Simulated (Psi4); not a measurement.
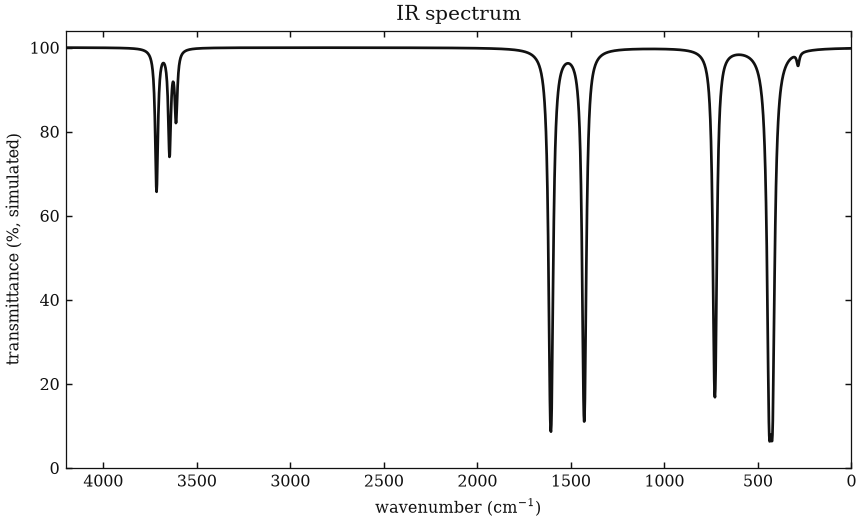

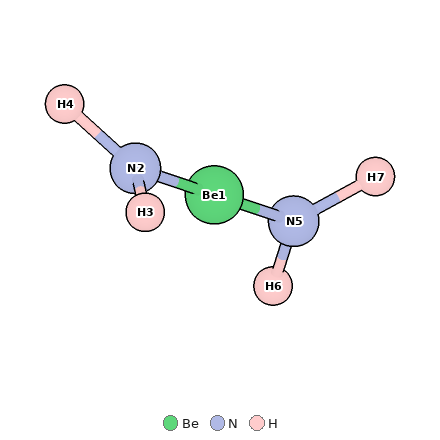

Infrared spectrum of BeN₂H₄ (Be(NH2)2), SMILES [NH2][Be][NH2], singlet. Unscaled harmonic wavenumbers and double-harmonic intensities, ωB97X-D/6-311G(d,p) (dispersion in the functional's name) in Psi4, at a geometry relaxed at this level, isolated molecule. Modes within 2 cm⁻¹ of each other count as one line, with their intensities summed. Lorentzian lines of 16 cm⁻¹ full width. Close modes add up in the curve.

**Which lines are the most intense?**

1428.6 cm⁻¹ (199.4 km/mol), 437.6 cm⁻¹ (198.8 km/mol) and 423.9 cm⁻¹ (196.2 km/mol).

**Which is the highest mode?**

3715.1 cm⁻¹ (37.7 km/mol).

**List the modes.**

```tsv
cm⁻¹	km/mol
285.2 (×2)	2.8
415.4	3.7
423.9	196.2
437.6	198.8
695.7	0.2
728.3	84.8
731.8	84.7
1428.6	199.4
1605.0	96.8
1608.2	134.3
3610.9	16.5
3645.5	26.1
3715.1 (×2)	37.7
```

The Psi4 run behind this (7 atoms in its input) took 2.5 min on one thread of Intel Xeon 6975P-C (Granite Rapids). Launch command: `psi4 -i beh4n2.dat -o beh4n2.out -n 1`. The host was shared with other jobs.
